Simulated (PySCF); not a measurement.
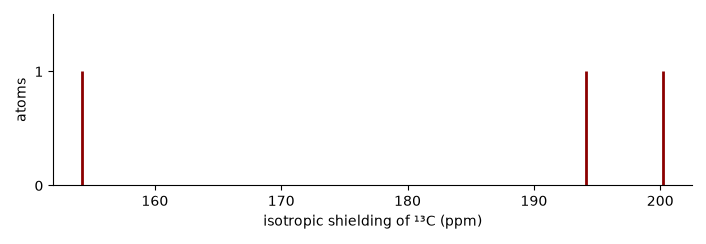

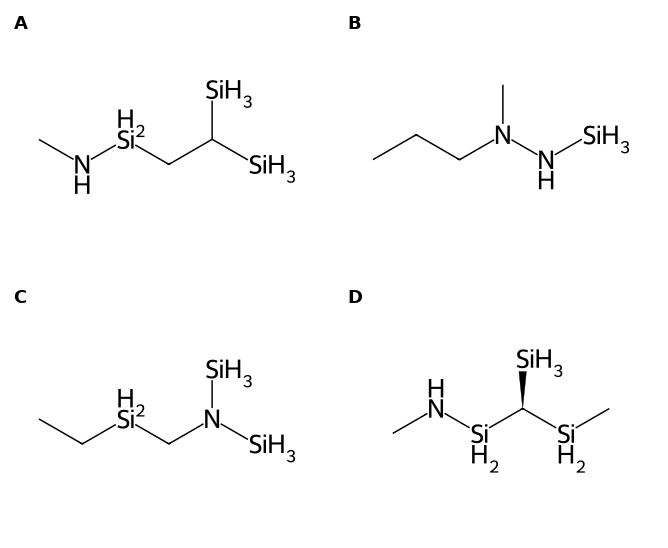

The sticks are computed shieldings of one of the molecules, for one fixed geometry (GFN2-xTB) with near-equal lines merged to their mean. Low shielding means a high chemical shift. Method: GIAO PBE0/pcSseg-1 NMR shielding, non-relativistic, gas phase (PySCF 2.14.0).

### Match the spectrum to a structure.

D, `CN[SiH2][C@@H]([SiH3])[SiH2]C`. Its 3 C atoms give lines at 154.2, 194.1, 200.2 ppm.

The geometry is semi-empirical. Around Si such bond lengths and angles can be off by a tenth of an ångström or more and by several degrees, and values that hang on the shape move with them.

Cost: 4 timed runs behind this (PBE0/pcSseg-1 NMR shielding; inputs of 21 to 22 atoms) took 42 to 61 s of wall time each, on one thread of Arm Neoverse V1 or Intel Xeon Platinum 8259CL. The hosts were shared with other jobs, which can slow a run.
